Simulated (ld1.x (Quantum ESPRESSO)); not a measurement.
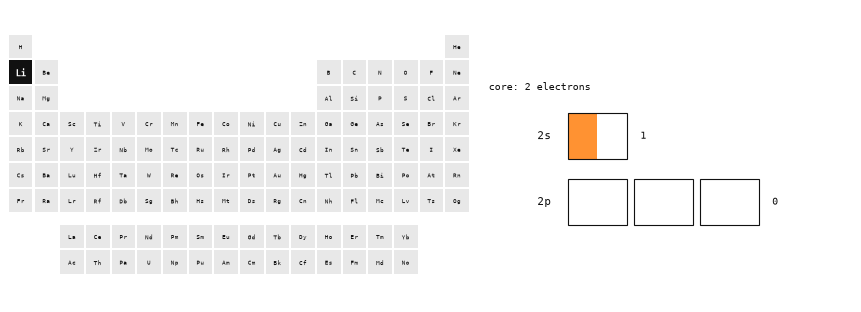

**Figure 1.** Left, the place of lithium in the periodic table; right, the valence shells of the reference configuration: a box for each of the 2l + 1 orbitals, shaded by the share of the shell that is filled, with the electron count at the right.

# Li: pseudopotential generation

Lithium (Li, Z = 3), core [He], reference valence 2s1 2p0, valence charge 1. Level asked for: PAW potential, PBE, non-relativistic, made with ld1.x (Quantum ESPRESSO) 7.5.

**Input**
```
 &input
   title='Li', zed=3., rel=0, dft='PBE', iswitch=3,
   config='[He] 2s1 2p0',
   nld=2, rlderiv=4.95, eminld=-2.0, emaxld=5.0, deld=0.02
 /
 &inputp
   pseudotype=3, lpaw=.true., tm=.true., lloc=-1, rcloc=3.45,
   nlcc=.false.,
   which_augfun='BESSEL', rmatch_augfun=2.45,
   file_pseudopw='Li.UPF', file_wfcaegen='ae.wfc', file_wfcncgen='nc.wfc', file_beta='beta', file_chi='chi', file_wfcusgen='us.wfc'
 /
4
2S  1  0   1.00   0.00  3.05  3.65  0.0
2S  1  0   0.00   0.40  3.05  3.65  0.0
2P  2  1   0.00   0.00  3.65  4.55  0.0
2P  2  1   0.00   0.65  3.65  4.55  0.0
 &test
   configts(1)='2s1 2p0'
 /
```

Command:
```bash
ld1.x < Li.in > Li.out
```

**Log**
```
     Program LD1 v.7.5
     --------------------------- All-electron run ----------------------------

     Li

     atomic number is  3.00
     dft =PBE   lsd =0 sic =0 latt =0  beta=0.20 tr2=1.0E-14
     Exchange-correlation= PBE
                           (   1   4   3   4   0   0   0)
     mesh =1017 r(mesh) =  99.62247 a.u. xmin = -7.00 dx = 0.01250
     1 Ry =  13.60569312 eV

     n l     nl                  e(Ry)          e(Ha)          e(eV)
     1 0     1S 1( 2.00)        -3.8109        -1.9055       -51.8502
     2 0     2S 1( 1.00)        -0.2112        -0.1056        -2.8740
     2 1     2P 1( 0.00)        -0.0801        -0.0401        -1.0902

     final scf error:  6.5E-15 reached in  30 iterations

     Etot =     -14.902896 Ry,      -7.451448 Ha,    -202.764226 eV

     Ekin =      14.803746 Ry,       7.401873 Ha,     201.415221 eV
     Encl =     -34.196406 Ry,     -17.098203 Ha,    -465.265811 eV
     Eh   =       8.063386 Ry,       4.031693 Ha,     109.707954 eV
     Exc  =      -3.573621 Ry,      -1.786810 Ha,     -48.621590 eV

     normalization and overlap integrals

     s(1S/1S) =  1.000000  <r> =   0.5820  <r2> =    0.4658  r(max) =   0.3593
     s(2S/2S) =  1.000000  <r> =   3.9075  <r2> =   18.2033  r(max) =   3.1233
     s(2P/2P) =  1.000000  <r> =   5.0406  <r2> =   31.4558  r(max) =   3.8148

     ------------------------ End of All-electron run ------------------------

     --------------------- Generating PAW atomic setup --------------------

      Generating local potential from pseudized AE potential:
      Matching radius rcloc =   3.4500

      Local pseudo, rcloc= 3.409 Estimated cut-off energy=     1.97 Ry

      Computing core charge for PAW:

       r > 1.51 : true rho core
       r < 1.51 : rho core = a sin(br)/r    a=   0.24  b=   1.79

      Integrated core pseudo-charge :   0.25
      Wfc-us  2S rcutus= 3.674  Estimated cut-off energy=     9.26 Ry
      Wfc-us  2S rcutus= 3.674  Estimated cut-off energy=     5.82 Ry
      Wfc-us  2P rcutus= 4.602  Estimated cut-off energy=     3.61 Ry
      Wfc-us  2P rcutus= 4.602  Estimated cut-off energy=     7.77 Ry

     Required augmentation: BESSEL   radius:    2.450000
     Suggested rho cutoff for augmentation:   8.98 Ry

 %%%%%%%%%%%%%%%%%%%%%%%%%%%%%%%%%%%%%%%%%%%%%%%%%%%%%%%%%%%%%%%%%%%%%%%%%%%%%%
     Error in routine new_paw_hamiltonian (1):
     negative rho
 %%%%%%%%%%%%%%%%%%%%%%%%%%%%%%%%%%%%%%%%%%%%%%%%%%%%%%%%%%%%%%%%%%%%%%%%%%%%%%

     stopping ...
```

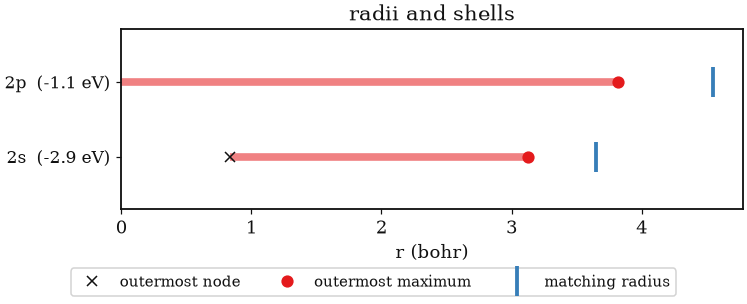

**Figure 2.** Outer shells of the all-electron reference atom: each bar runs from the outermost node (or the nucleus) to the outermost maximum of u(r); the tick is the radius chosen for the pseudo-wave. Shells without a tick have no pseudo-wave of their own. Levels, nodes and maxima are from ld1.x, non-relativistic.

- Radii against the shells: 2s: 3.65 bohr, outside the maximum; 2p: 4.55 bohr, outside the maximum.

**Outcome**

- outcome: ended with an error
- hardware: 1 CPU thread, shared host

**What went wrong**

The generator stopped with the message “new_paw_hamiltonian: negative rho”. In words: the spherical valence density built from the smooth waves and the augmentation charge turned negative at some radius.

Timing: the run behind this lasted 0.1 s of wall time on one thread (processor not recorded).
